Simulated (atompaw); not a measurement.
# A PAW (atompaw) potential for P, from input to tests

Task: generate the file, and judge it by its logarithmic derivatives, its ghosts and its cutoff.

Method: atompaw 4.2.0.5, PBEsol, scalar-relativistic.

## 1. Settings

The settings as typed:

| Property | Result |
| --- | --- |
| element | phosphorus (P, Z = 15) |
| type | PAW |
| frozen core | [Ne] |
| valence charge | 5 |
| reference configuration | 3s2 3p1 (charge +2) |
| partial waves | 3s (bound): rc 2.15 bohr; 3s channel at -1 Ry: rc 1.45 bohr; 3p (bound): rc 2.15 bohr; 3p channel at -0.95 Ry: rc 2.15 bohr; 3d channel at 0.2 Ry: rc 2.00 bohr |
| local potential | bessel scheme, radius 1.80 bohr |
| core correction | smooth core density matched at 1.10 bohr |
| augmentation charge | sinc compensation charge, radius 1.95 bohr; PAW radius 2.15 bohr; waves and projectors: custom rrkj gramschmidtortho |

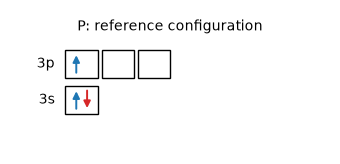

The outer shells as boxes. The arrows follow Hund's rule for the drawing; the calculation itself is spin-unpolarised.

## 2. The generation run

Input file P.input:

```
P 15
GGA-PBESOL scalarrelativistic loggrid 1500 logderivrange -4 5 226
3 3 0 0 0 0
3 1 1
0 0 0
c
c
v
c
v
2
2.15 1.95 1.80 1.10
y
-1
n
y
-0.95
n
y
0.2
n
custom rrkj gramschmidtortho sinc
bessel
2.15
1.45
2.15
2.15
2.00
PWSCFOUT
UPFDX 0.0125d0 UPFXMIN -7.d0 UPFZMESH 15.d0
END
```

Started as:

```sh
$ atompaw < P.input > P.log
```

What the program wrote to the file P (summary file):

```text
 Completed calculations for P (AE)

 Exchange-correlation type: GGA, Perdew-Burke-Ernzerhof modified (PBEsol)

 Radial integration grid is logarithmic 
 r0 =   5.3031253E-04 h =   7.9546880E-03   n =      1500 rmax =   8.0000000E+01

 Scalar relativistic calculation

 AEatom converged in  22 iterations
   nz     =  15.00
   delta  =       7.488564746321E-17

 All Electron Orbital energies:         
  n  l      occupancy      energy
  1  0      2.0000000E+00 -1.5467505E+02
  2  0      2.0000000E+00 -1.4485299E+01
  3  0      2.0000000E+00 -2.4913743E+00
  2  1      6.0000000E+00 -1.0870835E+01
  3  1      1.0000000E+00 -1.7816423E+00

 Total energy
   Total                    :     -680.50935847495577

 ---
 Completed calculations for P (SC)

 Exchange-correlation type: GGA, Perdew-Burke-Ernzerhof modified (PBEsol)

 Radial integration grid is logarithmic 
 r0 =   5.3031253E-04 h =   7.9546880E-03   n =      1500 rmax =   8.0000000E+01

 Scalar relativistic calculation

 SCatom converged in   3 iterations
   nz     =  15.00
   delta  =       4.608442790572E-17

 Valence Electron Orbital energies:         
  n  l      occupancy      energy
   3  0      2.0000000E+00 -2.4913743E+00
   3  1      1.0000000E+00 -1.7816423E+00

 Total energy
   Total                    :     -680.50935847622452
   Valence                  :      -51.84503575327592

 PAW parameters: 
       lmax =            2
         rc =    2.1605428093420294     
        irc =         1046
   rc_shape =    1.9637946544945331     
    rc_vloc =    1.8135920031393558     
    rc_core =    1.1073085230106281     
   Vloc: truncated form - Vps(r)=A.sin(qr)/r for r<rc
   Projector type: RRKJ pseudization + Gram-Schmidt ortho.
   Sinc^2 compensation charge shape zeroed at   1.9638E+00

 Number of basis functions     5
 No.   n  nodes  l      Energy         Cp coeff         Occ
  1    3    2    0   -0.2491374E+01  0.1000000E+01  0.2000000E+01
  2  999    3    0   -0.1000000E+01 -0.6784167E-01  0.0000000E+00
  3    3    1    1   -0.1781642E+01  0.1000000E+01  0.1000000E+01
  4  999    2    1   -0.9500000E+00  0.4074621E+00  0.0000000E+00
  5  999    0    2    0.2000000E+00  0.1000000E+01  0.0000000E+00

 Eigenvalues of overlap operator (in the basis of projectors):
    1        2.71646620E-01
    2        3.01978657E-01
    3        6.61233336E-01
    4        1.59483726E+00
    5        1.86565410E+01

 Orbital leakage outside PAW augmentation regions
   orb  is_core?  %out_of_sphere
   1 0    T          -0.00
   2 0    T           0.00
   3 0    F          23.28
   2 1    T           0.01
   3 1    F          35.49

 Summary of PAW energies
   Total valence energy     :    -51.84504833249004
   Smooth energy            :      8.50578099548007
   One center               :    -60.35082932797012
   Smooth kinetic           :      4.03692138178027
   Vloc energy              :      2.40749231134787
   Smooth exch-corr         :     -5.34873352959069
   One-center xc            :    -38.21713870272848
```

Run time: 0.56 s. Hardware: 1 thread of Intel Xeon 6975P-C, shared host.

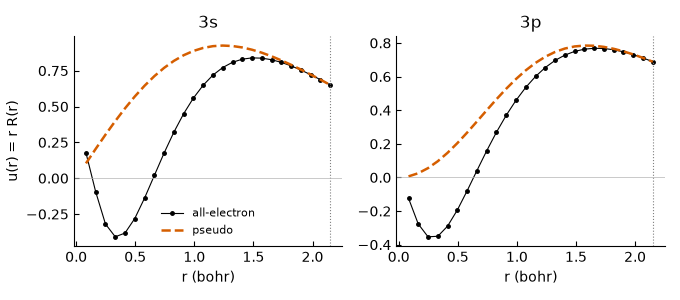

Bound waves of the atom and their pseudo partners (3s, 3p), with the matching radii dotted. The curves join 26 sampled radii.

## 3. Logarithmic derivatives

Taken from the files of the generation run. The phase is arctan(r·u′/u) with u = r·R, unwrapped, with energies in Ry. A pole is an energy at which the radial function vanishes at the test radius. The pseudo phase is shifted by a multiple of π to meet the all-electron one at the reference energy. Levels narrower than the energy grid can be missing from the poles. The last column is the largest difference on the grid between −1 and +1 Ry.

| channel | radius (bohr) | reference (Ry) | poles AE | poles PS | window around the reference with phases within 0.05 rad (Ry) | largest difference near zero (rad) |
| --- | --- | --- | --- | --- | --- | --- |
| s | 2.16 | -2.49 | -1.09 | -1.09, 3.94 | below 1.7 | 0.005 |
| p | 2.16 | -1.78 | -0.06 | -0.06 | below 3.5 | 0.000 |
| d | 2.16 | 0.20 | 1.06 | 1.09 | below 2.8 | 0.038 |

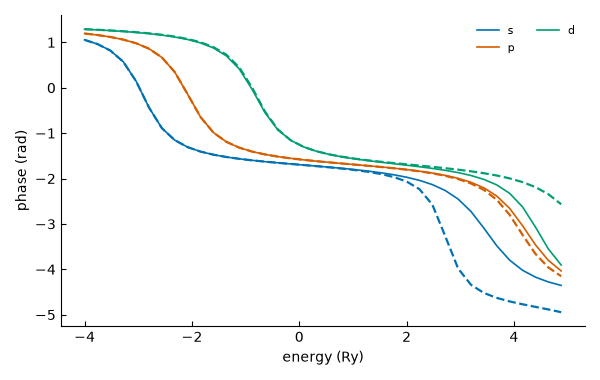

Phases by channel: all-electron solid, pseudo dashed.

## 4. Plane-wave convergence, by spherical Bessel functions

This step uses the generator's waves and projectors in a separate script. Basis: spherical Bessel functions vanishing at 20 bohr, q² up to the cutoff; potential fixed at the reference.

All-electron valence levels (Ry): 3s -2.4914, 3p -1.7816. The lowest levels of each channel (Ry) by cutoff; the last column sums, over occupied levels, occupation times the distance from the level at 400 Ry. A positive value at high cutoff is not a bound level.

```tsv
cutoff (Ry)	s #1	p #1	d #1	f #1	Σ f·Δε (mRy)
8	-2.4893	-1.7527	-0.8146	-0.2884	33.2
10	-2.4909	-1.7705	-0.8374	-0.2886	12.3
12	-2.4913	-1.7780	-0.8528	-0.2886	4.0
15	-2.4914	-1.7812	-0.8624	-0.2887	0.6
18	-2.4914	-1.7815	-0.8691	-0.2887	0.2
21	-2.4914	-1.7816	-0.8706	-0.2887	0.2
400	-2.4914	-1.7817	-0.8713	-0.2887	0.0
```

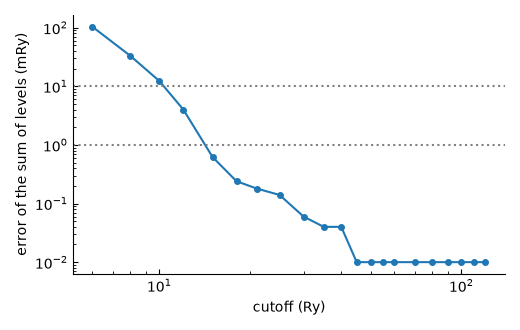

Occupation-weighted error of the valence levels against the cutoff; the dotted lines mark 10 and 1 mRy.

The sum stays within 10 mRy from 12 Ry and within 1 mRy from 15 Ry. The sum leaves out empty levels, which can need more. Ghost test: no level below the all-electron spectrum of its channel (s, p, d, f tested).

## 5. Results

```
                                                quantity             value
               cutoffs for 10 and 1 mRy, occupied levels   12 Ry and 15 Ry
                                            bound ghosts        none found
largest phase difference near zero energy, channels read         0.038 rad
         lowest eigenvalue of the overlap (Bessel basis)         0.342 (s)
        share of valence orbitals outside the PAW sphere  3s 23 %, 3p 35 %
                                                UPF file           written
```

**Reading.** By its cutoff, 12 Ry for the looser tolerance, it is soft on the atom at that tolerance. The slowest occupied level is 3p: taken alone it needs 15 Ry to come within 1 mRy, against 10 Ry for 3s. No bound ghost shows below the valence levels. Of the channels read, d scatters worst near zero energy, by up to 0.04 rad.
